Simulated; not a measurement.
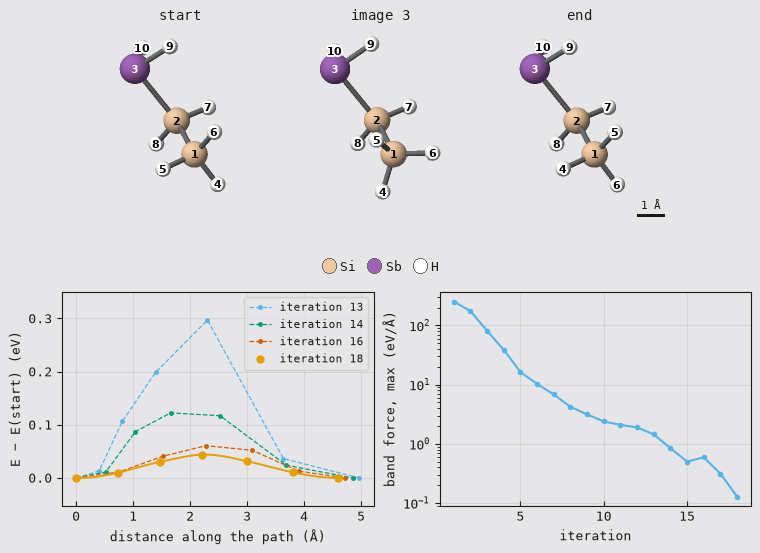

A search for the minimum-energy path of Si2SbH7 by the nudged elastic band. Images are numbered from 0 (start) to 6 (end). The plot follows the band through its iterations. A ball-and-stick model, seen from a free direction.

The calculation used an electronic-structure code, RKS BLYP/def2-SVP. Run with 5 movable images; climbing image; force threshold 0.2 eV/Å; iteration limit 60; starting path through a guess of the saddle point.

Did the band converge, and can the barrier be trusted?

Answer. The run is converged, with reservations. The band converged in 18 iterations. The largest component of the band force went from 250 to 0.13 eV/Å. The climbing image converged on the top of the path. Its curvatures weren't checked. The force threshold is loose. The first iteration put the highest image at 80.723 eV. The two ends have the same energy, and the highest point, image 3, lies 0.044 eV above the start.

Cost: 2.2 min on 2 threads of Arm Neoverse V2, with other jobs on the host, peak memory 0.14 GiB.
